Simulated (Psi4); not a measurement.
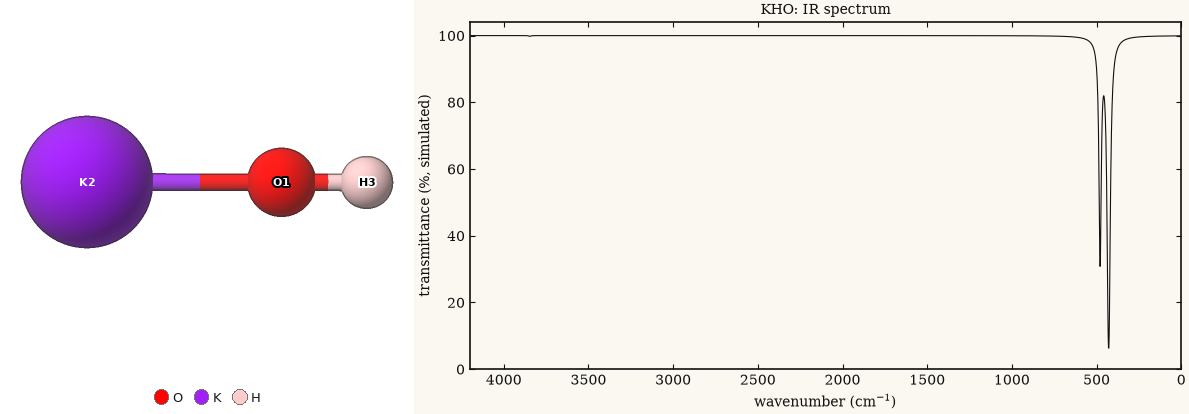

Infrared spectrum of KHO, SMILES [OH][K], singlet. Unscaled harmonic wavenumbers and double-harmonic intensities, SCAN/def2-TZVP in Psi4 1.11, at a geometry relaxed at this level, isolated molecule. Modes within 2 cm⁻¹ of each other count as one line, with their intensities summed. Lorentzian lines of 12 cm⁻¹ full width. Close modes add up in the curve.

List the modes.

| cm⁻¹ | km/mol |
| --- | --- |
| 428.8 (×2) | 236.4 |
| 479.1 | 95.9 |
| 3846.0 | 0.2 |

Cost: the Psi4 run behind this (3 atoms in its input) needed 3.3 min of wall time on one thread of Intel Xeon Platinum 8488C (Sapphire Rapids). Launch command: `psi4 job.inp job.out -n 1`. The host was shared with other jobs.
